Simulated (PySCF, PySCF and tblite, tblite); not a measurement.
# C4HF2O3−: conformers and averaged spectra, part 2 of 2

PySCF and tblite. Atoms count from 0. Earlier steps stand in the parts before.

## (8) Couplings, conformer 2: B3LYP/pcJ-1+6-31G*

Job settings and geometry (Å):

```
{"job": {"xc": "B3LYP", "basis": {"default": "6-31G*", "H": "pcJ-1", "F": "pcJ-1"}, "nuclei": ["H", "F", "P", "Si", "B"], "kind": "j"}, "charge": -1, "multiplicity": 1}
O     -2.467767     0.961884    -0.320884
C     -1.934158    -0.015702     0.163529
C     -0.539775    -0.366873     0.138447
F     -0.277945    -1.546425     0.784019
C      0.510003     0.252469    -0.457543
F      0.263605     1.391557    -1.119634
C      2.042869     0.041257    -0.078358
O      2.749322    -0.718420    -0.703158
O      2.203221     0.793541     0.884776
H     -2.540493    -0.788633     0.686279
```

The program printed:

```text
coarse grid: 10400 points
cycle   1  E = -578.0012919352  dE =  1.730e+00  |g| = 1.501e+00  |ddm| = 3.584e+00
cycle   2  E = -575.4190494369  dE =  2.582e+00  |g| = 3.679e+00  |ddm| = 4.699e+00
cycle   3  E = -578.3630163066  dE = -2.944e+00  |g| = 5.129e-01  |ddm| = 3.963e+00
cycle   4  E = -578.3999276665  dE = -3.691e-02  |g| = 3.550e-01  |ddm| = 7.749e-01
cycle   5  E = -578.4190358914  dE = -1.911e-02  |g| = 1.759e-01  |ddm| = 3.993e-01
cycle   6  E = -578.4253403194  dE = -6.304e-03  |g| = 1.887e-02  |ddm| = 1.547e-01
cycle   7  E = -578.4254057357  dE = -6.542e-05  |g| = 7.955e-03  |ddm| = 2.045e-02
cycle   8  E = -578.4254169151  dE = -1.118e-05  |g| = 3.066e-03  |ddm| = 9.336e-03
cycle   9  E = -578.4254185982  dE = -1.683e-06  |g| = 1.131e-03  |ddm| = 3.558e-03
final grid: 107040 points
cycle  10  E = -578.3849984243  dE = -7.742e-05  |g| = 7.236e-03  |ddm| = 1.538e-02
cycle  11  E = -578.3849785120  dE =  1.991e-05  |g| = 1.303e-02  |ddm| = 1.319e-02
cycle  12  E = -578.3850064429  dE = -2.793e-05  |g| = 1.704e-03  |ddm| = 9.814e-03
cycle  13  E = -578.3850069934  dE = -5.505e-07  |g| = 4.582e-04  |ddm| = 1.989e-03
cycle  14  E = -578.3850070275  dE = -3.414e-08  |g| = 1.558e-04  |ddm| = 4.594e-04
cycle  15  E = -578.3850070314  dE = -3.942e-09  |g| = 7.999e-05  |ddm| = 1.813e-04
cycle  16  E = -578.3850070327  dE = -1.281e-09  |g| = 1.727e-05  |ddm| = 7.177e-05
cycle  17  E = -578.3850070328  dE = -5.480e-11  |g| = 4.883e-06  |ddm| = 1.735e-05
converged SCF energy = -578.3850070328

Indirect spin-spin couplings (Hz)
  i      j    bonds     total        FC       PSO       DSO        SD
  3 F    5 F    3   -136.248   -14.224  -140.440    -1.438    19.854
  3 F    9 H    3      5.053     4.581     0.560     0.645    -0.733
  5 F    9 H    4     -1.587    -1.835     2.208    -1.446    -0.514
```

It took 43 s on 1 thread of AMD EPYC, shared host; peak memory 0.83 GiB.

This run: HOMO -1.79 eV, LUMO 2.33 eV.

## (9) Boltzmann average: properties at KT2/pcSseg-1 in water

Job settings and geometry (Å):

```
{"job": {"study": "conf", "smiles": "O=C/C(F)=C(\\F)C(=O)[O-]", "search": {"seed": 7389, "n_embed": 90, "ff_keep": 18, "window": 2.0, "nmax": 10, "temps": [100, 200, 298.15, 500, 800], "t_ref": 298.15, "order": 0.0005, "w0": 100.0}, "level": {"nmr": {"xc": "KT2", "basis": "pcSseg-1", "solvent": "water"}, "sp": {"xc": "B3LYP", "basis": "def2-SVP", "solvent": "water"}, "j": {"xc": "B3LYP", "basis": {"default": "6-31G*", "H": "pcJ-1", "F": "pcJ-1"}, "nuclei": ["H", "F", "P", "Si", "B"]}}, "kind": "conf"}, "charge": -1, "multiplicity": 1}
O      2.771231     0.645574     0.970546
C      1.861152    -0.002725     0.490589
C      0.532253     0.456973     0.179032
F      0.236952     1.740223     0.523915
C     -0.420727    -0.253274    -0.474888
F     -0.086982    -1.510345    -0.844189
C     -1.994605    -0.013407    -0.419913
O     -2.574313     0.615037    -1.275570
O     -2.323197    -0.605881     0.609849
H      2.007119    -1.067521     0.218101
```

The program printed:

```text
conformer  sym    E(xTB)   E(DFT)   G(298.15 K)  weight  dipole/D
    1     C1      0.000    0.000    0.000   0.7372    5.115
    2     C1      0.352    0.784    0.611   0.2628    5.735

mean shielding (ppm) by class
class atoms           100 K      200 K   298.15 K      500 K      800 K
  0 O  0           -193.909   -194.985   -195.729   -196.506    -196.98
  1 C  1             13.821     13.032     12.487     11.918     11.571
  2 C  2             43.046     43.002     42.973     42.941     42.922
  3 F  3            358.148    358.663    359.018    359.389    359.616
  4 C  4              8.444      9.783     10.709     11.676     12.265
  5 F  5            290.473    290.004     289.68    289.341    289.135
  6 C  6             36.166     36.078     36.017     35.953     35.914
  7 O  7,8           -3.008     -3.165     -3.273     -3.386     -3.455
  8 H  9             21.964      21.94     21.923     21.905     21.894
```

Run time: 3.2 min. Hardware: 1 thread of AMD EPYC, shared host. This counts the runs that the step sums up.

The search (ETKDG and KDG, MMFF94s, GFN2-xTB) embedded 90 structures, kept 4 distinct ones after the force field and 4 after xTB; 2 were carried on (window 2.0 kcal/mol at the search's own energies). Energies: B3LYP/def2-SVP in water with D3(BJ).

The conformers at 298 K:

```
no.  group  mirror pair  ΔE xTB  ΔE DFT    ΔG  weight (%)  O0–C1–C2–F3 (°)  F5–C4–C6–O7 (°)     A, B, C (GHz)
  1     C1          yes    0.00    0.00  0.00        73.7               -4             -105  3.16, 1.05, 0.89
  2     C1          yes    0.35    0.78  0.61        26.3             -180             -103  2.87, 1.16, 0.95
```

Energies in kcal/mol. ΔG holds xTB vibrations and rotation, symmetry numbers and mirror pairs.

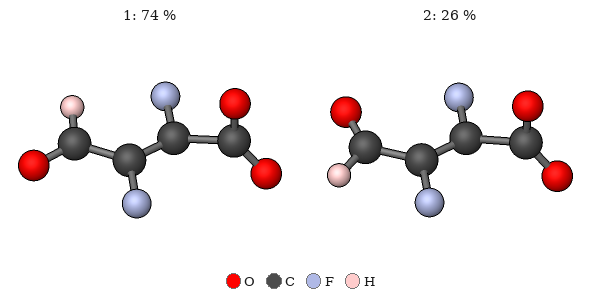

Conformers, most populated first.

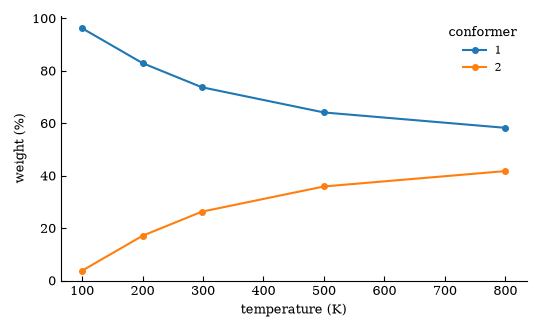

Weights against temperature.

How the weights hang on the way they are made:

```
                      scheme    1   2
             DFT free energy   74  26
DFT energy, symmetry counted   79  21
            DFT energy alone   79  21
xTB energy, symmetry counted   64  36
             xTB free energy   57  43
       lowest conformer only  100   0
               equal weights   50  50
```

Shifts against references run at the same level (¹³C TMS 186.5, ¹H TMS 31.60 ppm of shielding), by class of atoms, at 298 K:

```
 atoms                              environment       no. 1       no. 2     average
    C4               β carbon of a C=C–C=O unit       178.4       168.4       175.8
    C1                 aldehyde carbonyl carbon       172.4       178.4       174.0
    C6                       carboxylate carbon       150.3       151.0       150.5
    C2               β carbon of a C=C–C=O unit       143.4       143.7       143.5
    H9  hydrogen on an aldehyde carbonyl carbon        9.62        9.81        9.67
    O0                          aldehyde oxygen  -193.6 (σ)  -201.7 (σ)  -195.7 (σ)
O7, O8                       carboxylate oxygen    -3.0 (σ)    -4.1 (σ)    -3.3 (σ)
    F5                         vinylic fluorine   290.6 (σ)   287.1 (σ)   289.7 (σ)
    F3                         vinylic fluorine   358.0 (σ)   361.9 (σ)   359.0 (σ)
```

Couplings (Hz, B3LYP/pcJ-1+6-31G*; one pair named for each class), from conformers that hold 100 % of the weight:

```
 pair  bonds   no. 1   no. 2  average
F3–F5      3  -135.3  -136.2   -135.5
F3–H9      3    25.3     5.0     20.0
F5–H9      4     6.9    -1.6      4.7
```

## (10) Shieldings, conformer 1: PBE0/6-31G*

Job settings and geometry (Å):

```
{"job": {"xc": "PBE0", "basis": "6-31G*", "kind": "nmr", "pop": false}, "charge": -1, "multiplicity": 1}
O      2.771231     0.645574     0.970546
C      1.861152    -0.002725     0.490589
C      0.532253     0.456973     0.179032
F      0.236952     1.740223     0.523915
C     -0.420727    -0.253274    -0.474888
F     -0.086982    -1.510345    -0.844189
C     -1.994605    -0.013407    -0.419913
O     -2.574313     0.615037    -1.275570
O     -2.323197    -0.605881     0.609849
H      2.007119    -1.067521     0.218101
```

The program printed:

```text
coarse grid: 10400 points
cycle   1  E = -577.4389541373  dE =  1.734e+00  |g| = 1.429e+00  |ddm| = 3.646e+00
cycle   2  E = -575.5823185314  dE =  1.857e+00  |g| = 3.280e+00  |ddm| = 4.168e+00
cycle   3  E = -577.7927788374  dE = -2.210e+00  |g| = 3.959e-01  |ddm| = 3.402e+00
cycle   4  E = -577.8112062220  dE = -1.843e-02  |g| = 2.985e-01  |ddm| = 6.106e-01
cycle   5  E = -577.8267275364  dE = -1.552e-02  |g| = 1.098e-01  |ddm| = 3.004e-01
cycle   6  E = -577.8292106401  dE = -2.483e-03  |g| = 1.869e-02  |ddm| = 1.064e-01
cycle   7  E = -577.8292721048  dE = -6.146e-05  |g| = 9.430e-03  |ddm| = 2.429e-02
cycle   8  E = -577.8292901325  dE = -1.803e-05  |g| = 2.274e-03  |ddm| = 1.100e-02
cycle   9  E = -577.8292913848  dE = -1.252e-06  |g| = 5.978e-04  |ddm| = 2.564e-03
final grid: 107040 points
cycle  10  E = -577.7818954787  dE = -2.294e-06  |g| = 1.342e-02  |ddm| = 1.985e-02
cycle  11  E = -577.7817982610  dE =  9.722e-05  |g| = 2.602e-02  |ddm| = 3.104e-02
cycle  12  E = -577.7819289081  dE = -1.306e-04  |g| = 2.193e-03  |ddm| = 2.210e-02
cycle  13  E = -577.7819299516  dE = -1.044e-06  |g| = 2.122e-04  |ddm| = 2.254e-03
cycle  14  E = -577.7819299583  dE = -6.720e-09  |g| = 1.132e-04  |ddm| = 2.487e-04
cycle  15  E = -577.7819299609  dE = -2.559e-09  |g| = 2.781e-05  |ddm| = 1.163e-04
cycle  16  E = -577.7819299610  dE = -1.073e-10  |g| = 1.523e-05  |ddm| = 3.355e-05
converged SCF energy = -577.7819299610

GIAO shielding tensors (ppm)
atom      isotropic    diamagn.    paramagn.     s11        s22        s33       span
  0 O     -177.726     393.155    -570.881   -720.602   -246.236    433.662   1154.264
  1 C       26.764     253.357    -226.592    -55.476     21.064    114.705    170.180
  2 C       58.807     250.375    -191.568     29.628     41.666    105.128     75.500
  3 F      381.659     473.536     -91.877    341.833    375.231    427.915     86.081
  4 C       16.575     256.967    -240.392    -84.330     30.737    103.316    187.646
  5 F      318.095     474.636    -156.541    247.186    284.050    423.049    175.863
  6 C       53.163     247.930    -194.767    -41.109     69.774    130.824    171.933
  7 O       41.827     400.322    -358.495   -136.573     -8.337    270.389    406.962
  8 O        4.288     401.816    -397.527   -189.986     10.035    192.816    382.802
  9 H       22.976      29.786      -6.810     20.521     23.319     25.088      4.567
```

Run time: 28 s. Hardware: 1 thread of AMD EPYC, shared host; peak memory 0.69 GiB.

Key values: HOMO -2.07 eV, LUMO 2.62 eV.

## (11) Single-point energy, conformer 1: CAM-B3LYP/def2-SVP

Changed since step 10:

```diff
@@ -1,2 +1,2 @@
-{"job": {"xc": "PBE0", "basis": "6-31G*", "kind": "nmr", "pop": false}, "charge": -1, "multiplicity": 1}
+{"job": {"xc": "CAM-B3LYP", "basis": "def2-SVP", "kind": "sp"}, "charge": -1, "multiplicity": 1}
 O      2.771231     0.645574     0.970546
```

The program printed:

```text
coarse grid: 10400 points
cycle   1  E = -577.1912729719  dE =  1.771e+00  |g| = 1.539e+00  |ddm| = 3.828e+00
cycle   2  E = -576.1930304594  dE =  9.982e-01  |g| = 2.762e+00  |ddm| = 4.564e+00
cycle   3  E = -577.6395794374  dE = -1.447e+00  |g| = 2.192e-01  |ddm| = 3.386e+00
cycle   4  E = -577.6445790821  dE = -5.000e-03  |g| = 1.746e-01  |ddm| = 3.341e-01
cycle   5  E = -577.6500027569  dE = -5.424e-03  |g| = 4.369e-02  |ddm| = 1.602e-01
cycle   6  E = -577.6503852303  dE = -3.825e-04  |g| = 1.356e-02  |ddm| = 5.378e-02
cycle   7  E = -577.6504278344  dE = -4.260e-05  |g| = 6.247e-03  |ddm| = 1.699e-02
cycle   8  E = -577.6504376163  dE = -9.782e-06  |g| = 1.465e-03  |ddm| = 1.187e-02
final grid: 107040 points
cycle   9  E = -577.7599848399  dE = -2.347e-05  |g| = 4.598e-03  |ddm| = 1.719e-02
cycle  10  E = -577.7599824162  dE =  2.424e-06  |g| = 6.060e-03  |ddm| = 8.390e-03
cycle  11  E = -577.7599886029  dE = -6.187e-06  |g| = 4.444e-04  |ddm| = 4.803e-03
cycle  12  E = -577.7599886341  dE = -3.117e-08  |g| = 3.169e-04  |ddm| = 6.936e-04
cycle  13  E = -577.7599886561  dE = -2.201e-08  |g| = 5.691e-05  |ddm| = 4.923e-04
cycle  14  E = -577.7599886573  dE = -1.206e-09  |g| = 3.292e-05  |ddm| = 1.195e-04
cycle  15  E = -577.7599886577  dE = -3.831e-10  |g| = 1.188e-05  |ddm| = 7.091e-05
converged SCF energy = -577.7599886577
```

Run time: 16 s. Hardware: 1 thread of AMD EPYC, shared host; peak memory 0.59 GiB.

In short: HOMO -3.49 eV, LUMO 3.51 eV.

## (12) Shieldings, conformer 2: PBE0/6-31G*

Job settings and geometry (Å):

```
{"job": {"xc": "PBE0", "basis": "6-31G*", "kind": "nmr", "pop": false}, "charge": -1, "multiplicity": 1}
O     -2.467767     0.961884    -0.320884
C     -1.934158    -0.015702     0.163529
C     -0.539775    -0.366873     0.138447
F     -0.277945    -1.546425     0.784019
C      0.510003     0.252469    -0.457543
F      0.263605     1.391557    -1.119634
C      2.042869     0.041257    -0.078358
O      2.749322    -0.718420    -0.703158
O      2.203221     0.793541     0.884776
H     -2.540493    -0.788633     0.686279
```

The program printed:

```text
coarse grid: 10400 points
cycle   1  E = -577.4399401080  dE =  1.735e+00  |g| = 1.422e+00  |ddm| = 3.653e+00
cycle   2  E = -575.6306137139  dE =  1.809e+00  |g| = 3.218e+00  |ddm| = 4.174e+00
cycle   3  E = -577.7848467990  dE = -2.154e+00  |g| = 4.225e-01  |ddm| = 3.371e+00
cycle   4  E = -577.8093761877  dE = -2.453e-02  |g| = 2.912e-01  |ddm| = 6.362e-01
cycle   5  E = -577.8238279545  dE = -1.445e-02  |g| = 1.132e-01  |ddm| = 3.018e-01
cycle   6  E = -577.8264767733  dE = -2.649e-03  |g| = 1.387e-02  |ddm| = 1.052e-01
cycle   7  E = -577.8265140383  dE = -3.726e-05  |g| = 6.163e-03  |ddm| = 1.716e-02
cycle   8  E = -577.8265211986  dE = -7.160e-06  |g| = 2.317e-03  |ddm| = 8.242e-03
final grid: 107040 points
cycle   9  E = -577.7787068845  dE = -3.627e-06  |g| = 1.326e-02  |ddm| = 2.014e-02
cycle  10  E = -577.7786349503  dE =  7.193e-05  |g| = 2.350e-02  |ddm| = 2.822e-02
cycle  11  E = -577.7787391924  dE = -1.042e-04  |g| = 2.025e-03  |ddm| = 1.886e-02
cycle  12  E = -577.7787400480  dE = -8.555e-07  |g| = 2.357e-04  |ddm| = 2.025e-03
cycle  13  E = -577.7787400510  dE = -2.990e-09  |g| = 1.931e-04  |ddm| = 3.115e-04
cycle  14  E = -577.7787400585  dE = -7.559e-09  |g| = 5.651e-05  |ddm| = 2.081e-04
cycle  15  E = -577.7787400591  dE = -6.112e-10  |g| = 2.001e-05  |ddm| = 5.800e-05
converged SCF energy = -577.7787400591

GIAO shielding tensors (ppm)
atom      isotropic    diamagn.    paramagn.     s11        s22        s33       span
  0 O     -183.244     399.074    -582.318   -711.552   -242.864    404.684   1116.237
  1 C       24.457     248.180    -223.723    -52.100     25.127    100.345    152.444
  2 C       59.275     252.920    -193.645      7.618     64.677    105.531     97.912
  3 F      389.057     474.723     -85.666    376.639    384.324    406.209     29.571
  4 C       25.084     255.594    -230.510    -62.515     33.317    104.450    166.965
  5 F      300.396     473.710    -173.314    208.707    252.083    440.399    231.692
  6 C       52.556     248.666    -196.110    -40.867     70.979    127.555    168.421
  7 O       41.645     400.634    -358.989   -139.552     -6.386    270.873    410.425
  8 O        0.854     402.105    -401.251   -205.863      9.229    199.195    405.057
  9 H       22.959      27.402      -4.444     21.428     22.583     24.865      3.437
```

Wall time 28 s (1 thread of AMD EPYC, shared host); peak memory 0.7 GiB.

Key values: HOMO -1.96 eV, LUMO 2.60 eV.

## (13) Single-point energy, conformer 2: CAM-B3LYP/def2-SVP

Changed since step 12:

```diff
@@ -1,2 +1,2 @@
-{"job": {"xc": "PBE0", "basis": "6-31G*", "kind": "nmr", "pop": false}, "charge": -1, "multiplicity": 1}
+{"job": {"xc": "CAM-B3LYP", "basis": "def2-SVP", "kind": "sp"}, "charge": -1, "multiplicity": 1}
 O     -2.467767     0.961884    -0.320884
```

The program printed:

```text
coarse grid: 10400 points
cycle   1  E = -577.1938961439  dE =  1.770e+00  |g| = 1.531e+00  |ddm| = 3.828e+00
cycle   2  E = -576.2548892277  dE =  9.390e-01  |g| = 2.699e+00  |ddm| = 4.376e+00
cycle   3  E = -577.6371699425  dE = -1.382e+00  |g| = 2.225e-01  |ddm| = 3.137e+00
cycle   4  E = -577.6421842560  dE = -5.014e-03  |g| = 1.779e-01  |ddm| = 3.362e-01
cycle   5  E = -577.6478172942  dE = -5.633e-03  |g| = 4.419e-02  |ddm| = 1.582e-01
cycle   6  E = -577.6482214320  dE = -4.041e-04  |g| = 1.132e-02  |ddm| = 5.204e-02
cycle   7  E = -577.6482536679  dE = -3.224e-05  |g| = 6.077e-03  |ddm| = 1.595e-02
cycle   8  E = -577.6482626885  dE = -9.021e-06  |g| = 1.403e-03  |ddm| = 1.152e-02
final grid: 107040 points
cycle   9  E = -577.7573992364  dE = -2.208e-05  |g| = 4.775e-03  |ddm| = 1.654e-02
cycle  10  E = -577.7573966539  dE =  2.583e-06  |g| = 6.294e-03  |ddm| = 8.784e-03
cycle  11  E = -577.7574032706  dE = -6.617e-06  |g| = 3.566e-04  |ddm| = 4.979e-03
cycle  12  E = -577.7574032945  dE = -2.383e-08  |g| = 2.860e-04  |ddm| = 6.244e-04
cycle  13  E = -577.7574033133  dE = -1.881e-08  |g| = 5.587e-05  |ddm| = 4.594e-04
cycle  14  E = -577.7574033146  dE = -1.319e-09  |g| = 3.031e-05  |ddm| = 1.244e-04
cycle  15  E = -577.7574033150  dE = -4.211e-10  |g| = 1.193e-05  |ddm| = 8.349e-05
converged SCF energy = -577.7574033150
```

Wall time 17 s (1 thread of AMD EPYC, shared host); peak memory 0.6 GiB.

Key values: HOMO -3.39 eV, LUMO 3.48 eV.

## (14) Boltzmann average: properties at PBE0/6-31G*

Job settings and geometry (Å):

```
{"job": {"study": "conf", "smiles": "O=C/C(F)=C(\\F)C(=O)[O-]", "search": {"seed": 7389, "n_embed": 90, "ff_keep": 18, "window": 2.0, "nmax": 10, "temps": [100, 200, 298.15, 500, 800], "t_ref": 298.15, "order": 0.0005, "w0": 100.0}, "level": {"nmr": {"xc": "PBE0", "basis": "6-31G*"}, "sp": {"xc": "CAM-B3LYP", "basis": "def2-SVP"}, "change": "PBE0/6-31G*; energies CAM-B3LYP/def2-SVP", "top": 4}, "kind": "conf"}, "charge": -1, "multiplicity": 1}
O      2.771231     0.645574     0.970546
C      1.861152    -0.002725     0.490589
C      0.532253     0.456973     0.179032
F      0.236952     1.740223     0.523915
C     -0.420727    -0.253274    -0.474888
F     -0.086982    -1.510345    -0.844189
C     -1.994605    -0.013407    -0.419913
O     -2.574313     0.615037    -1.275570
O     -2.323197    -0.605881     0.609849
H      2.007119    -1.067521     0.218101
```

The program printed:

```text
conformer  sym    E(xTB)   E(DFT)   G(298.15 K)  weight  dipole/D
    1     C1      0.000    0.000    0.000   0.9182    4.266
    2     C1      0.352    1.605    1.432   0.0819    4.648

mean shielding (ppm) by class
class atoms           100 K      200 K   298.15 K      500 K      800 K
  0 O  0           -177.729   -177.866   -178.177   -178.811   -179.378
  1 C  1             26.763     26.706     26.575      26.31     26.073
  2 C  2             58.807     58.819     58.846     58.899     58.947
  3 F  3            381.664    381.848    382.265    383.115    383.875
  4 C  4              16.58     16.791     17.271     18.249     19.123
  5 F  5            318.084    317.645    316.646    314.613    312.794
  6 C  6             53.163     53.148     53.113     53.044     52.981
  7 O  7,8           23.056     23.012      22.91     22.702     22.516
  8 H  9             22.976     22.975     22.974     22.972     22.971
```

Wall time 89 s (1 thread of AMD EPYC, shared host). This counts the runs that the step sums up.

Against the first level, at 298 K (shieldings, ppm; largest changes first):

```
 atoms  KT2/pcSseg-1 in water  PBE0/6-31G*  change
    F5                  289.7        316.6   +27.0
O7, O8                   -3.3         22.9   +26.2
    F3                  359.0        382.3   +23.2
    O0                 -195.7       -178.2   +17.6
    C6                   36.0         53.1   +17.1
    C2                   43.0         58.8   +15.9
    C1                   12.5         26.6   +14.1
    C4                   10.7         17.3    +6.6
    H9                  21.92        22.97   +1.05
```

Weights: from B3LYP/def2-SVP in water energies 1: 74 %, 2: 26 %; from CAM-B3LYP/def2-SVP energies 1: 92 %, 2: 8 % (with a dispersion term where the level has one and the same thermal terms, so they don't follow from the SCF energies alone). Times: 3.2 min and 89 s.

## (15) Results

This closing draws on all 2 parts.

| quantity | value |
| --- | --- |
| conformers | 2; the first in weight is no. 1 (C1), 74 % at 298 K |
| averaged ¹³C shifts (KT2/pcSseg-1 in water) | 175.8, 174.0, 150.5, 143.5 ppm |
| averaged ¹H shifts (KT2/pcSseg-1 in water) | 9.67 ppm |

In words: Conformer 1 leads with 74 % at 298 K, and its share goes from 96 % at 100 K to 58 % at 800 K. Among conformers over 5 %, C4 differs by 10.1 ppm, while the average moves by 3.8 ppm from 100 to 800 K. Among vicinal couplings, F3–H9 differs most between the conformers listed (25.3 for no. 1, 5.0 for no. 2; average 20.0 Hz). Going from KT2/pcSseg-1 in water to PBE0/6-31G* moves F5 most, by 27.0 ppm of raw shielding; the energies behind both averages, dispersion terms included where typed, rank the same conformer first.
